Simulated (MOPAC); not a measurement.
# CH5ClGeSe (SMILES [CH3][GeH]([Cl])[SeH]): PM3

Aim: the adiabatic ionisation energy of CH5ClGeSe at PM3, from 2 runs. 

Program for the calculation: MOPAC 23.2.5.

12 further runs of the same task are left out: 12 set aside as unsound or not needed.

## 1. The structure to begin with

The species is CH5ClGeSe (9 atoms), meant as a singlet with charge 0. SMILES: `[CH3][GeH]([Cl])[SeH]`. All atoms were displaced at random from a relaxed shape. The run starts from this shape.

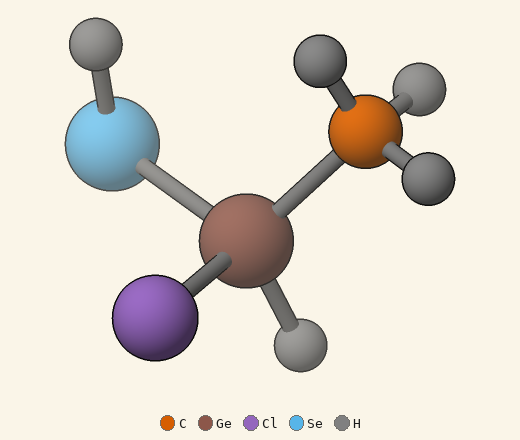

The structure, seen from a chosen angle (carbon orange, germanium brown, chlorine purple, selenium blue, hydrogen grey).

## 2. A geometry optimisation at PM3

File mol.mop:

```
PM3 MULLIK GNORM=0.01 DISP EF CYCLES=300 BONDS THREADS=1 AUX(PRECISION=6)
CH5ClGeSe optimise
[CH3][GeH]([Cl])[SeH]
C      0.007810     0.625428    -1.070531
Ge     0.320725    -0.740227     0.282570
Cl     2.207468    -0.305119     1.161147
Se    -1.363481    -0.783574     1.898227
H     -0.946776     0.454515    -1.602034
H     -0.033650     1.602995    -0.589765
H      0.792266     0.613398    -1.825904
H      0.398799    -2.180544    -0.286837
H     -1.341281     0.679364     2.037732
```

Command:

```
$ mopac mol.mop
```

mol.out:

```text
MOPAC v23.2.5
PM3 CALCULATION RESULTS

 *  PM3        - The PM3 Hamiltonian to be used
 *  EF         - USE EF ROUTINE FOR MINIMUM SEARCH
 *  THREADS=1  - MULTI-THREADING NOT USED
 *  CYCLES=    - DO A MAXIMUM OF 300 STEPS
 *  GNORM      - EXIT WHEN GRADIENT NORM DROPS BELOW 0.010
 *  AUX        - OUTPUT AUXILIARY INFORMATION
 *  DISP       - PRINT DISPERSION AND HYDROGEN BOND ENERGIES
 *  BONDS      - FINAL BOND-ORDER MATRIX TO BE PRINTED
 *  MULLIK     - THE MULLIKEN ANALYSIS TO BE PERFORMED
PM3 MULLIK GNORM=0.01 DISP EF CYCLES=300 BONDS THREADS=1 AUX(PRECISION=6)
 CH5ClGeSe optimise
 [CH3][GeH]([Cl])[SeH]
   ATOM   CHEMICAL          X               Y               Z
  NUMBER   SYMBOL      (ANGSTROMS)     (ANGSTROMS)     (ANGSTROMS)

     1       C          0.00781000  *   0.62542800  *  -1.07053100  *
     2      Ge          0.32072500  *  -0.74022700  *   0.28257000  *
     3      Cl          2.20746800  *  -0.30511900  *   1.16114700  *
     4      Se         -1.36348100  *  -0.78357400  *   1.89822700  *
     5       H         -0.94677600  *   0.45451500  *  -1.60203400  *
     6       H         -0.03365000  *   1.60299500  *  -0.58976500  *
     7       H          0.79226600  *   0.61339800  *  -1.82590400  *
     8       H          0.39879900  *  -2.18054400  *  -0.28683700  *
     9       H         -1.34128100  *   0.67936400  *   2.03773200  *

          CARTESIAN COORDINATES

    NO.       ATOM           X           Y           Z

     1         C          0.0078      0.6254     -1.0705
     2        Ge          0.3207     -0.7402      0.2826
     3        Cl          2.2075     -0.3051      1.1611
     4        Se         -1.3635     -0.7836      1.8982
     5         H         -0.9468      0.4545     -1.6020
     6         H         -0.0337      1.6030     -0.5898
     7         H          0.7923      0.6134     -1.8259
     8         H          0.3988     -2.1805     -0.2868
     9         H         -1.3413      0.6794      2.0377

           Empirical Formula: C H5 Ge Cl Se  =     9 atoms

      MOLECULAR POINT GROUP   :   C1

      RHF CALCULATION, NO. OF DOUBLY OCCUPIED LEVELS = 13

          Geometry optimization using EF

          DIAGONAL MATRIX USED AS START HESSIAN

 CYCLE:     1 TIME:   0.004 TIME LEFT:  2.00D  GRAD.:    45.845 HEAT: -25.33040
 CYCLE:     2 TIME:   0.004 TIME LEFT:  2.00D  GRAD.:    16.651 HEAT: -26.73050
 CYCLE:     3 TIME:   0.000 TIME LEFT:  2.00D  GRAD.:    26.912 HEAT: -26.73802
 CYCLE:     4 TIME:   0.004 TIME LEFT:  2.00D  GRAD.:    18.249 HEAT: -26.93187
 CYCLE:     5 TIME:   0.000 TIME LEFT:  2.00D  GRAD.:    13.530 HEAT: -27.04395
 CYCLE:     6 TIME:   0.000 TIME LEFT:  2.00D  GRAD.:     7.614 HEAT: -27.08694
 CYCLE:     7 TIME:   0.004 TIME LEFT:  2.00D  GRAD.:     3.746 HEAT: -27.13287
 CYCLE:     8 TIME:   0.000 TIME LEFT:  2.00D  GRAD.:     4.351 HEAT: -27.14764
 CYCLE:     9 TIME:   0.004 TIME LEFT:  2.00D  GRAD.:     3.224 HEAT: -27.17156
 CYCLE:    10 TIME:   0.000 TIME LEFT:  2.00D  GRAD.:     1.661 HEAT: -27.19253
 CYCLE:    11 TIME:   0.000 TIME LEFT:  2.00D  GRAD.:     1.593 HEAT: -27.19915
 CYCLE:    12 TIME:   0.004 TIME LEFT:  2.00D  GRAD.:     2.453 HEAT: -27.21784
 CYCLE:    13 TIME:   0.000 TIME LEFT:  2.00D  GRAD.:     1.870 HEAT: -27.22605
 CYCLE:    14 TIME:   0.004 TIME LEFT:  2.00D  GRAD.:     1.855 HEAT: -27.23573
 CYCLE:    15 TIME:   0.000 TIME LEFT:  2.00D  GRAD.:     0.779 HEAT: -27.24148
 CYCLE:    16 TIME:   0.000 TIME LEFT:  2.00D  GRAD.:     0.514 HEAT: -27.24249
 CYCLE:    17 TIME:   0.004 TIME LEFT:  2.00D  GRAD.:     0.506 HEAT: -27.24353
 CYCLE:    18 TIME:   0.000 TIME LEFT:  2.00D  GRAD.:     0.414 HEAT: -27.24383
 CYCLE:    19 TIME:   0.004 TIME LEFT:  2.00D  GRAD.:     0.398 HEAT: -27.24438
 CYCLE:    20 TIME:   0.000 TIME LEFT:  2.00D  GRAD.:     0.369 HEAT: -27.24476
 CYCLE:    21 TIME:   0.000 TIME LEFT:  2.00D  GRAD.:     0.495 HEAT: -27.24545
 CYCLE:    22 TIME:   0.004 TIME LEFT:  2.00D  GRAD.:     0.320 HEAT: -27.24591
 CYCLE:    23 TIME:   0.000 TIME LEFT:  2.00D  GRAD.:     0.264 HEAT: -27.24605
 CYCLE:    24 TIME:   0.004 TIME LEFT:  2.00D  GRAD.:     0.263 HEAT: -27.24643
 CYCLE:    25 TIME:   0.000 TIME LEFT:  2.00D  GRAD.:     0.216 HEAT: -27.24660
 CYCLE:    26 TIME:   0.000 TIME LEFT:  2.00D  GRAD.:     0.237 HEAT: -27.24686
 CYCLE:    27 TIME:   0.004 TIME LEFT:  2.00D  GRAD.:     0.203 HEAT: -27.24695
 CYCLE:    28 TIME:   0.000 TIME LEFT:  2.00D  GRAD.:     0.173 HEAT: -27.24722
 CYCLE:    29 TIME:   0.000 TIME LEFT:  2.00D  GRAD.:     0.184 HEAT: -27.24738
 CYCLE:    30 TIME:   0.004 TIME LEFT:  2.00D  GRAD.:     0.300 HEAT: -27.24771
 CYCLE:    31 TIME:   0.000 TIME LEFT:  2.00D  GRAD.:     0.233 HEAT: -27.24787
 CYCLE:    32 TIME:   0.004 TIME LEFT:  2.00D  GRAD.:     0.165 HEAT: -27.24781
 CYCLE:    33 TIME:   0.000 TIME LEFT:  2.00D  GRAD.:     0.111 HEAT: -27.24807
 CYCLE:    34 TIME:   0.000 TIME LEFT:  2.00D  GRAD.:     0.121 HEAT: -27.24811
 CYCLE:    35 TIME:   0.004 TIME LEFT:  2.00D  GRAD.:     0.100 HEAT: -27.24814
 CYCLE:    36 TIME:   0.000 TIME LEFT:  2.00D  GRAD.:     0.127 HEAT: -27.24806
 CYCLE:    37 TIME:   0.004 TIME LEFT:  2.00D  GRAD.:     0.084 HEAT: -27.24815
 CYCLE:    38 TIME:   0.000 TIME LEFT:  2.00D  GRAD.:     0.086 HEAT: -27.24817
 CYCLE:    39 TIME:   0.000 TIME LEFT:  2.00D  GRAD.:     0.083 HEAT: -27.24818
 CYCLE:    40 TIME:   0.004 TIME LEFT:  2.00D  GRAD.:     0.123 HEAT: -27.24819
 CYCLE:    41 TIME:   0.000 TIME LEFT:  2.00D  GRAD.:     0.130 HEAT: -27.24822
 CYCLE:    42 TIME:   0.004 TIME LEFT:  2.00D  GRAD.:     0.351 HEAT: -27.24800
 CYCLE:    43 TIME:   0.000 TIME LEFT:  2.00D  GRAD.:     0.199 HEAT: -27.24841
 CYCLE:    44 TIME:   0.000 TIME LEFT:  2.00D  GRAD.:     0.150 HEAT: -27.24847
 CYCLE:    45 TIME:   0.004 TIME LEFT:  2.00D  GRAD.:     0.128 HEAT: -27.24851
 CYCLE:    46 TIME:   0.000 TIME LEFT:  2.00D  GRAD.:     0.170 HEAT: -27.24846
 CYCLE:    47 TIME:   0.000 TIME LEFT:  2.00D  GRAD.:     0.128 HEAT: -27.24855
 CYCLE:    48 TIME:   0.004 TIME LEFT:  2.00D  GRAD.:     0.107 HEAT: -27.24862
 CYCLE:    49 TIME:   0.000 TIME LEFT:  2.00D  GRAD.:     0.102 HEAT: -27.24866
 CYCLE:    50 TIME:   0.004 TIME LEFT:  2.00D  GRAD.:     0.858 HEAT: -27.24372
 CYCLE:    51 TIME:   0.000 TIME LEFT:  2.00D  GRAD.:     0.121 HEAT: -27.24871
 CYCLE:    52 TIME:   0.000 TIME LEFT:  2.00D  GRAD.:     0.094 HEAT: -27.24851
 CYCLE:    53 TIME:   0.004 TIME LEFT:  2.00D  GRAD.:     0.059 HEAT: -27.24855
 CYCLE:    54 TIME:   0.000 TIME LEFT:  2.00D  GRAD.:     0.482 HEAT: -27.24817
 CYCLE:    55 TIME:   0.004 TIME LEFT:  2.00D  GRAD.:     0.041 HEAT: -27.24863
 CYCLE:    56 TIME:   0.000 TIME LEFT:  2.00D  GRAD.:     0.051 HEAT: -27.24865
 CYCLE:    57 TIME:   0.000 TIME LEFT:  2.00D  GRAD.:     0.038 HEAT: -27.24867
 CYCLE:    58 TIME:   0.004 TIME LEFT:  2.00D  GRAD.:     0.048 HEAT: -27.24869
 CYCLE:    59 TIME:   0.000 TIME LEFT:  2.00D  GRAD.:     0.032 HEAT: -27.24870
 CYCLE:    60 TIME:   0.004 TIME LEFT:  2.00D  GRAD.:     0.132 HEAT: -27.24863
 CYCLE:    61 TIME:   0.000 TIME LEFT:  2.00D  GRAD.:     0.029 HEAT: -27.24870
 CYCLE:    62 TIME:   0.004 TIME LEFT:  2.00D  GRAD.:     0.030 HEAT: -27.24870

 HEAT OF FORMATION IS ESSENTIALLY STATIONARY

 -------------------------------------------------------------------------------
 PM3 MULLIK GNORM=0.01 DISP EF CYCLES=300 BONDS THREADS=1 AUX(PRECISION=6)
 CH5ClGeSe optimise
 [CH3][GeH]([Cl])[SeH]

     GEOMETRY OPTIMISED USING EIGENVECTOR FOLLOWING (EF).
     SCF FIELD WAS ACHIEVED

                              PM3 CALCULATION

          FINAL HEAT OF FORMATION =        -27.24870 KCAL/MOL =    -114.00857 KJ/MOL

          TOTAL ENERGY            =     -18355.35795 KCAL/MOL = ELECTRONIC ENERGY + CORE-CORE REPULSION
          ENERGY OF ATOMS         =      18328.10925 KCAL/MOL
                              SUM =        -27.24870 KCAL/MOL
          DISPERSION ENERGY       =          0.00000 KCAL/MOL
                              SUM =        -27.24870 KCAL/MOL = FINAL HEAT OF FORMATION

          TOTAL ENERGY            =       -795.96366 EV
          ELECTRONIC ENERGY       =      -2050.26180 EV
          CORE-CORE REPULSION     =       1254.29814 EV
          COSMO AREA              =        142.25 SQUARE ANGSTROMS
          COSMO VOLUME            =        138.10 CUBIC ANGSTROMS

          GRADIENT NORM           =          0.02972          =       0.00991 PER ATOM
          IONIZATION POTENTIAL    =          9.717242 EV
          HOMO LUMO ENERGIES (EV) =         -9.717 -2.927
          NO. OF FILLED LEVELS    =         13
          MOLECULAR WEIGHT        =        204.0535         POINT GROUP:  C1

          MOLECULAR DIMENSIONS (Angstroms)

            Atom       Atom       Distance
            H     9    H     7     4.60642
            H     5   Cl     3     4.19248
            H     6    H     8     3.59154

          SCF CALCULATIONS        =         64

          WALL-CLOCK TIME         =      0.105 SECONDS
          COMPUTATION TIME        =      0.103 SECONDS

   ATOM   CHEMICAL          X               Y               Z
  NUMBER   SYMBOL      (ANGSTROMS)     (ANGSTROMS)     (ANGSTROMS)

     1       C          0.00778441  *   0.61302946  *  -1.09592820  *
     2      Ge          0.33481347  *  -0.74215109  *   0.25726531  *
     3      Cl          2.26355554  *  -0.29012432  *   1.17508571  *
     4      Se         -1.41168475  *  -0.78565831  *   1.91235920  *
     5       H         -0.95309846  *   0.43830475  *  -1.58290278  *
     6       H         -0.00653366  *   1.60385959  *  -0.63916373  *
     7       H          0.78944745  *   0.59489736  *  -1.85732189  *
     8       H          0.35164780  *  -2.12705614  *  -0.32101560  *
     9       H         -1.33757247  *   0.64836897  *   2.22826456  *

                             CARTESIAN COORDINATES

   1    C        0.007784412     0.613029460    -1.095928199
   2   Ge        0.334813469    -0.742151086     0.257265313
   3   Cl        2.263555540    -0.290124318     1.175085712
   4   Se       -1.411684747    -0.785658314     1.912359197
   5    H       -0.953098460     0.438304755    -1.582902780
   6    H       -0.006533665     1.603859595    -0.639163731
   7    H        0.789447448     0.594897356    -1.857321891
   8    H        0.351647797    -2.127056139    -0.321015602
   9    H       -1.337572474     0.648368973     2.228264560

           Empirical Formula: C H5 Ge Cl Se  =     9 atoms

      MOLECULAR POINT GROUP   :   C1

                  EIGENVALUES
 -54.73360 -29.42572 -19.10477 -15.52090 -14.67105 -14.47014 -13.21476 -12.57868
 -12.49225 -11.52706 -10.77069 -10.46143  -9.71724  -2.92706  -1.28657  -0.47025
  -0.08953   1.63249   3.84443   3.90501   3.92067

              NET ATOMIC CHARGES AND DIPOLE CONTRIBUTIONS

  ATOM NO.   TYPE          CHARGE      No. of ELECS.   s-Pop       p-Pop
    1          C          -0.263055        4.2631     1.16892     3.09413
    2         Ge           0.418434        3.5816     0.73306     2.84851
    3         Cl          -0.206604        7.2066     1.97904     5.22756
    4         Se          -0.090709        6.0907     1.90872     4.18199
    5          H           0.071625        0.9284     0.92838
    6          H           0.066681        0.9333     0.93332
    7          H           0.071962        0.9280     0.92804
    8          H          -0.053280        1.0533     1.05328
    9          H          -0.015054        1.0151     1.01505
 DIPOLE           X         Y         Z       TOTAL
 POINT-CHG.    -1.019    -0.268    -1.568     1.889
 HYBRID         0.183     1.166    -0.391     1.243
 SUM           -0.836     0.897    -1.959     2.311

          ATOMIC ORBITAL ELECTRON POPULATIONS

     Atom    s        px        py        pz
    1  C   1.16892   1.04477   1.01902   1.03034
    2 Ge   0.73306   0.84947   1.02822   0.97083
    3 Cl   1.97904   1.44344   1.94783   1.83629
    4 Se   1.90872   1.53201   1.08655   1.56343
    5  H   0.92838
    6  H   0.93332
    7  H   0.92804
    8  H   1.05328
    9  H   1.01505

          BONDING CONTRIBUTION OF EACH M.O.

  0.1209  1.8676  1.2711  1.9544  1.9746  1.9671  1.6296  1.6339  1.5925  0.7553
  0.3407  0.6486  0.1654 -2.0961 -1.9877 -2.0990 -2.0197 -1.7897 -1.9855 -1.9721
 -1.9718

            (VALENCIES)   BOND ORDERS

     1  C     (3.963)     6  H 0.983     5  H 0.981     7  H 0.981     2 Ge 0.976     3 Cl 0.019     4 Se 0.016

     2 Ge     (3.889)     1  C 0.976     4 Se 0.972     8  H 0.961     3 Cl 0.961

     3 Cl     (1.047)     2 Ge 0.961     4 Se 0.048     1  C 0.019     8  H 0.012

     4 Se     (2.041)     9  H 0.990     2 Ge 0.972     3 Cl 0.048     1  C 0.016

     5  H     (0.995)     1  C 0.981

     6  H     (0.996)     1  C 0.983

     7  H     (0.995)     1  C 0.981

     8  H     (0.997)     2 Ge 0.961     3 Cl 0.012

     9  H     (1.000)     4 Se 0.990

           MULLIKEN POPULATION ANALYSIS

        MULLIKEN POPULATIONS AND CHARGES

      NO.  ATOM   POPULATION      CHARGE
        1    C     4.555683     -0.555683
        2   Ge     3.364687      0.635313
        3   Cl     7.285240     -0.285240
        4   Se     6.147262     -0.147262
        5    H     0.857565      0.142435
        6    H     0.864457      0.135543
        7    H     0.857000      0.143000
        8    H     1.060394     -0.060394
        9    H     1.007712     -0.007712

          Chemical-Potential Equalization

          Energy                    =                  NaN   kcal/mol
          Pot(1)                    =                  NaN   eV
          Dipole correction(1)      =                  NaN   au

 *                    *
 * JOB ENDED NORMALLY *
 *                    *

 TOTAL JOB TIME:             0.11 SECONDS

 == MOPAC DONE ==
```

Run time: 0.12 s. Hardware: 1 thread of Arm Neoverse V1, shared host.

The path in brief:

| step | energy from the first frame kept (eV) | largest force (eV/Å) |
| --- | --- | --- |
| 0 | 0.0000 | 1.3371 |
| 3 | -0.0694 | 0.5363 |
| 6 | -0.0782 | 0.0952 |
| 9 | -0.0807 | 0.0330 |
| 12 | -0.0822 | 0.0561 |
| 15 | -0.0829 | 0.0124 |
| 18 | -0.0830 | 0.0094 |
| 21 | -0.0831 | 0.0072 |
| 24 | -0.0831 | 0.0049 |
| 27 | -0.0831 | 0.0040 |
| 30 | -0.0832 | 0.0054 |
| 33 | -0.0832 | 0.0028 |
| 36 | -0.0832 | 0.0018 |
| 39 | -0.0832 | 0.0027 |
| 42 | -0.0832 | 0.0057 |
| 45 | -0.0832 | 0.0036 |
| 48 | -0.0832 | 0.0021 |
| 51 | -0.0832 | 0.0020 |
| 54 | -0.0832 | 0.0011 |
| 57 | -0.0832 | 0.0009 |
| 60 | -0.0832 | 0.0007 |
| 61 | -0.0832 | 0.0006 |

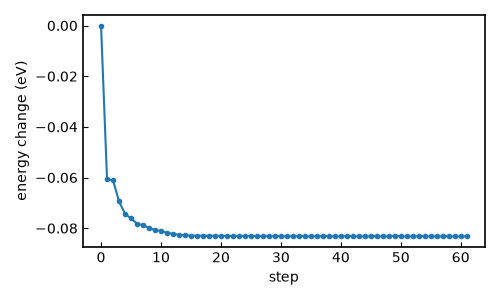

Energy along the run.

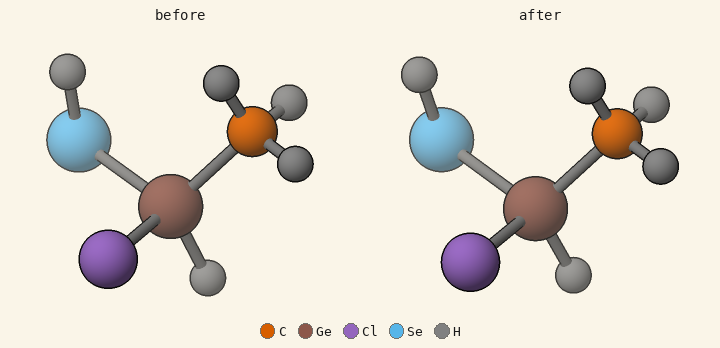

Before and after, at one scale.

After the run. Bond lengths: C1–Ge2 1.943 Å, Ge2–Cl3 2.183 Å, Ge2–Se4 2.407 Å, C1–H5 1.091 Å, C1–H6 1.091 Å, C1–H7 1.091 Å, Ge2–H8 1.501 Å, Se4–H9 1.470 Å. Some angles: C1–Ge2–Cl3 107.3°, C1–Ge2–Se4 111.7°, Cl3–Ge2–Se4 110.8°, C1–Ge2–H8 112.2°, Cl3–Ge2–H8 110.1°, Se4–Ge2–H8 104.9°, Ge2–C1–H5 110.3°, Ge2–C1–H6 110.1°, Ge2–C1–H7 110.7°, Ge2–Se4–H9 95.4°.

(Part 1 of 2 ends here.)
